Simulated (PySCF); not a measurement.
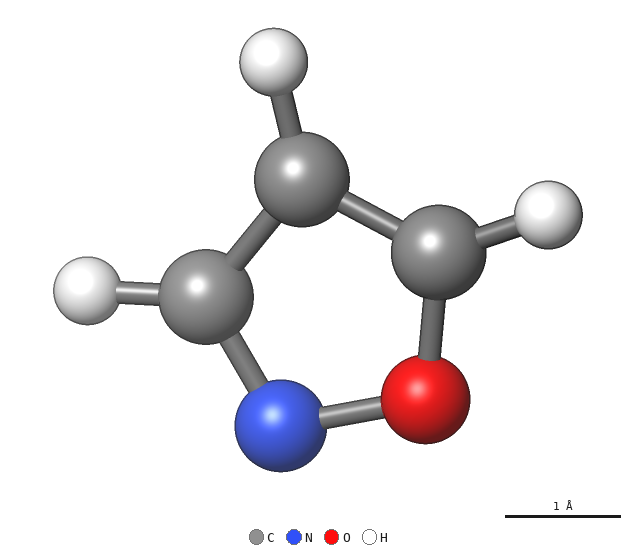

Rendered structure (ball-and-stick style).

Computed geometry: GFN2-xTB optimisation. No frequency run is at hand to confirm it as a minimum.

> Give the formula.

C3H3NO, 8 atoms: 3 carbon, 3 hydrogen, 1 nitrogen and 1 oxygen.

> Count the bonded pairs by element.

3 C–H, 2 C–C, 1 C–N, 1 N–O, 1 C–O.

> What is its SMILES?

c1cnoc1

The parts below concern this one geometry. Atoms keep their numbers from picture to picture.

### Geometry

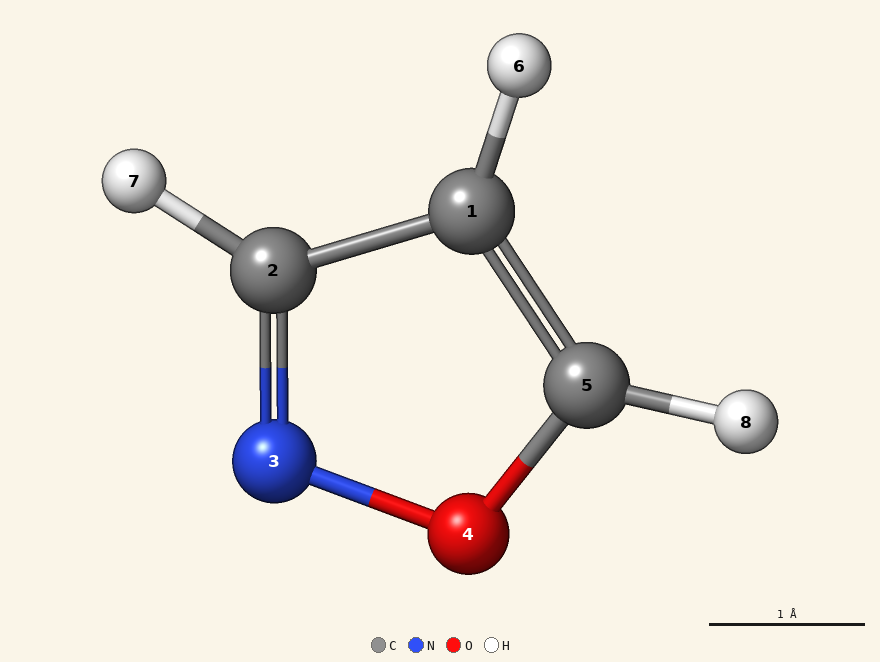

Atoms carry their numbers in the input. No frequency run is at hand to confirm it as a minimum.

Estimate the angles C2–C1–C5, C2–C1–H6, C5–C1–H6, C1–C2–N3, C1–C2–H7, N3–C2–H7, C2–N3–O4, N3–O4–C5, C1–C5–O4, C1–C5–H8, O4–C5–H8.

```csv
angle,degrees
C2–C1–C5,103.1
C2–C1–H6,128.3
C5–C1–H6,128.6
C1–C2–N3,110.8
C1–C2–H7,128.8
N3–C2–H7,120.4
C2–N3–O4,107.2
N3–O4–C5,109.2
C1–C5–O4,109.7
C1–C5–H8,133.0
O4–C5–H8,117.4
```

### Electronic properties

No frequency run is at hand to confirm it as a minimum. Level of theory: PBE0/pcSseg-1, gas phase (PySCF 2.14.0).

> What is the LUMO energy (Kohn–Sham orbital)?

−0.46 eV.

> Estimate the dipole moment.

2.98 D.

> Give the HOMO energy (Kohn–Sham orbital) at this level.

−7.89 eV.

### Bond orders

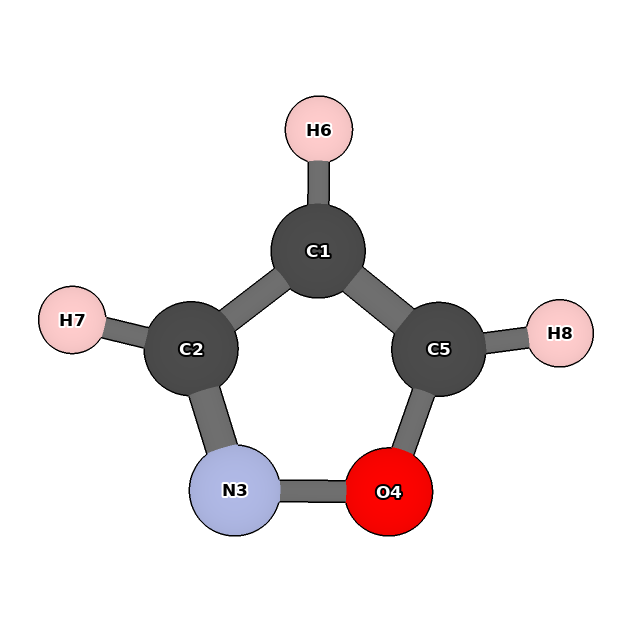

The thickness of each stick grows with its Mayer bond order. No frequency run is at hand to confirm it as a minimum. Method: PBE0/pcSseg-1 (PySCF 2.14.0).

List the Mayer bond orders of C1–C2, C1–C5, C1–H6, C2–N3, C2–H7, N3–O4, O4–C5, C5–H8.

```csv
bond,Mayer order,length (Å)
C1–C2,1.24,1.414
C1–C5,1.58,1.363
C1–H6,0.98,1.069
C2–N3,1.63,1.303
C2–H7,0.97,1.071
N3–O4,1.02,1.349
O4–C5,1.10,1.334
C5–H8,0.97,1.072
```

### Spin–spin coupling

No frequency run is at hand to confirm it as a minimum. Method: B3LYP/pcJ-1 indirect spin-spin coupling, non-relativistic, gas phase (PySCF 2.14.0). Isotopes: 13C, 1H, 15N, 17O.

Give the spin–spin coupling constants of these pairs, with the number of bonds between them: C2/N3, O4/C5, C1/O4, C2/C5, C2/O4, N3/H7, C5/H7.

```
  pair  bonds apart  J (Hz)
C2, N3            1     4.4
O4, C5            1    37.3
C1, O4            2    −2.7
C2, C5            2     2.3
C2, O4            2     6.0
N3, H7            2   −16.6
C5, H7            3     4.2
```

Wall-clock times with 8 atoms in the input: PBE0/pcSseg-1 NMR shielding, 5.8 s; B3LYP/pcJ-1 indirect spin-spin coupling, 17 s. They ran on one thread (processor not recorded). Each time covers all that its run computed.
